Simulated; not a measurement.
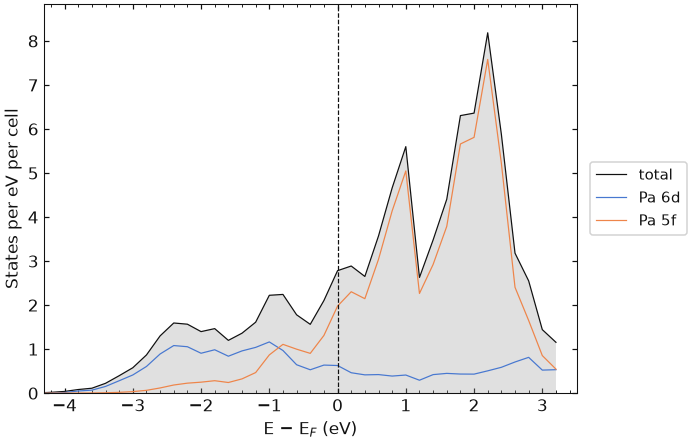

Write a caption that states what the plot shows.

Density of states of Pa, space group I4/mmm, 1 atom in the cell. Level of theory: DFT, LDA, PAW with the program's default frozen-core files, scalar-relativistic, no spin polarisation, 13×13×13 k mesh, 420 eV cutoff. Energies are counted from the Fermi level. The partial curves are projected on Löwdin-orthogonalised atomic shells.

It is a metal. The density of states at the Fermi level is about 2.6 per eV and cell (mean within 0.25 eV). By projected weight, the states within 0.3 eV of the Fermi level are Pa 5f (70 %) and Pa 6d (20 %). Over the range shown, the centre of the Pa 5f weight lies 1.3 eV above the Fermi level, and about 10 % of the shell is filled. The tallest peak in the window is at 2.2 eV; by projected weight it is Pa 5f almost alone.

The cell is at −6 GPa in this functional. Spin-orbit coupling is left out, which matters for Pa. The run has no spin polarisation, and a density of states this high at the Fermi level may favour a magnetic state.

A run of the calculation behind this took 12 s of wall time on one thread (processor not recorded). The program was a development build.
